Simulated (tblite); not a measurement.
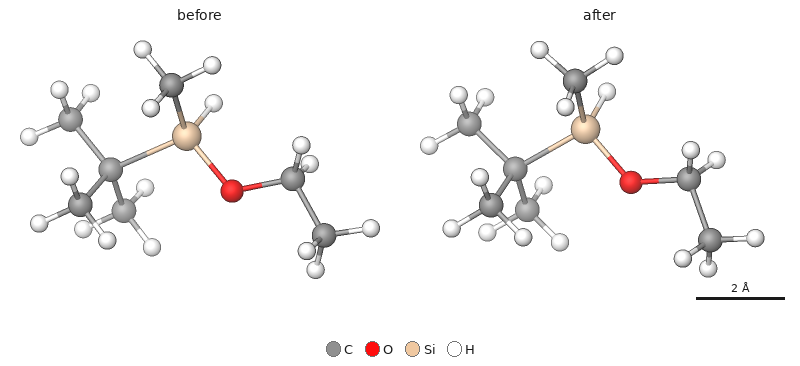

The structure of C7H18OSi before (left) and after (right) a relaxation, at one scale.

The picture is a ball-and-stick view, seen at a tilt.

The calculation used tblite, GFN2-xTB geometry optimisation, gas phase. 

Question: Summarise the run.

Answer: After 120 geometry steps the energy has fallen by 0.278 eV. The atom that moves furthest after the best rigid fit is an H atom (0.60 Å). By element the largest moves are H 0.60 Å, O 0.39 Å, C 0.33 Å, Si 0.24 Å. Among the contacts that change: C–Si 2.014 → 1.910 Å, O–Si 1.686 → 1.624 Å, C–Si 1.870 → 1.904 Å, C–H 1.079 → 1.097 Å. Among the angles between lasting bonds that change: C–O–Si 117.9° → 128.4°, O–Si–C 109.6° → 103.1°, C–Si–H 107.3° → 110.8°. Among other motions, groups turn about O–Si by about 25°. The run took 2.3 s on 1 thread of Arm Neoverse N1 (shared host).
